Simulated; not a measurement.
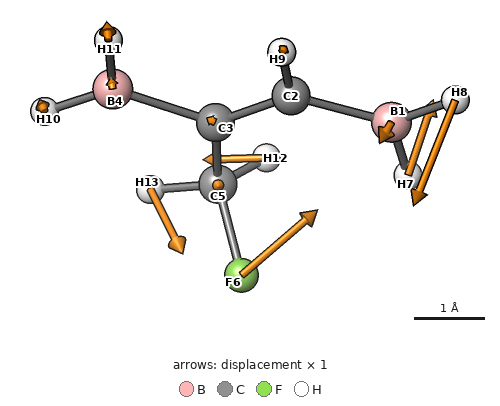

This is a relaxation of C3H7B2F (coarse preliminary run). The starting structure is drawn; orange arrows show the displacements, at their true length. The two geometries are superimposed by the best rigid fit.

The picture is a ball-and-stick view, seen from a free direction.

The start comes from a force field.

The calculation used an electronic-structure code, RKS PBE-D4/def2-SVP.

Input file:
```yaml
crystal:
  periodic: [false, false, false]
  atoms:
    - {symbol: B, position_ang: [-1.325700, -0.411300, -1.612300]}
    - {symbol: C, position_ang: [-0.943400, -0.603600, -0.129400]}
    - {symbol: C, position_ang: [0.138400, -0.083300, 0.427700]}
    - {symbol: B, position_ang: [0.525900, -0.371700, 1.960500]}
    - {symbol: C, position_ang: [1.141000, 0.792700, -0.327200]}
    - {symbol: F, position_ang: [0.552100, 2.042000, -0.564900]}
    - {symbol: H, position_ang: [-0.717400, 0.316400, -2.351300]}
    - {symbol: H, position_ang: [-2.328700, -0.847500, -2.031700]}
    - {symbol: H, position_ang: [-1.604500, -1.208300, 0.500800]}
    - {symbol: H, position_ang: [1.405800, 0.072700, 2.521000]}
    - {symbol: H, position_ang: [-0.296800, -1.057900, 2.613800]}
    - {symbol: H, position_ang: [1.453400, 0.330900, -1.250800]}
    - {symbol: H, position_ang: [2.020400, 0.994100, 0.258500]}
basis:
  gaussian: {orbitals: def2-SVP}
hamiltonian: {xc: pbe, dispersion: d4}
relax: {f_tol: 0.03, max_steps: 200}
```

Run as
```bash
dft run in.yaml --threads 4 --pin off --events-out ev --progress --plain --max-ram 10444MiB
```

What did the optimiser do to the structure, and how much energy did it gain?

The atom that moves furthest after the best rigid fit is H8 (1.65 Å). By element the largest moves are H 1.65 Å, F 1.48 Å, B 0.39 Å, C 0.16 Å. Some distances before and after: B1–F6 3.262 → 1.783 Å, B4–H10 1.134 → 1.220 Å, C3–B4 1.607 → 1.532 Å, C5–F6 1.401 → 1.468 Å. Among the angles between lasting bonds that change: C2–C3–C5 123.6° → 112.5°, B4–C3–C5 114.5° → 123.1°, B1–C2–C3 123.9° → 117.4°. Among other motions, groups turn about C3–C5 by about 70°. The energy falls by 102.3 kJ/mol in 20 geometry steps. Largest force component: 3.4 eV/Å at the start, 0.0058 eV/Å at the end. The run took 29 s on 4 threads of Arm Neoverse V1, with other jobs on the host.
